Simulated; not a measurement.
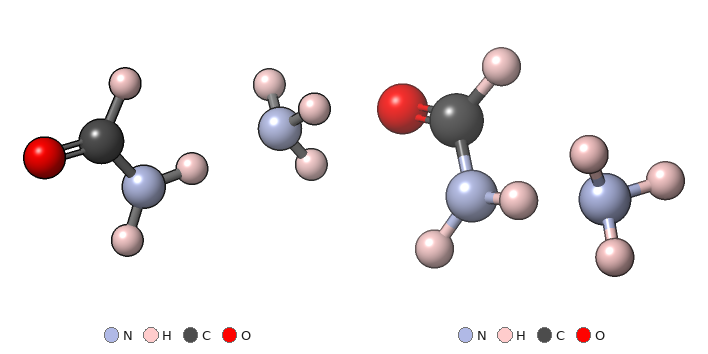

The picture comes from a calculation with the program.

The same structure drawn twice, from different directions.

Identify the structure.

The species is CH6N2O. SMILES: `N.NC=O`. Judged by distances it falls into 2 fragments: NH3, CH3NO. It has no ring. Among its groups: amide. Coordination: 1 N trigonal pyramidal; 1 N trigonal planar; 1 C trigonal planar.

Run time: the run behind this (10 atoms in its input) took 3.1 s (wall time) on 4 threads of Intel Xeon 6975P-C. The host was shared, and the program was a development build.
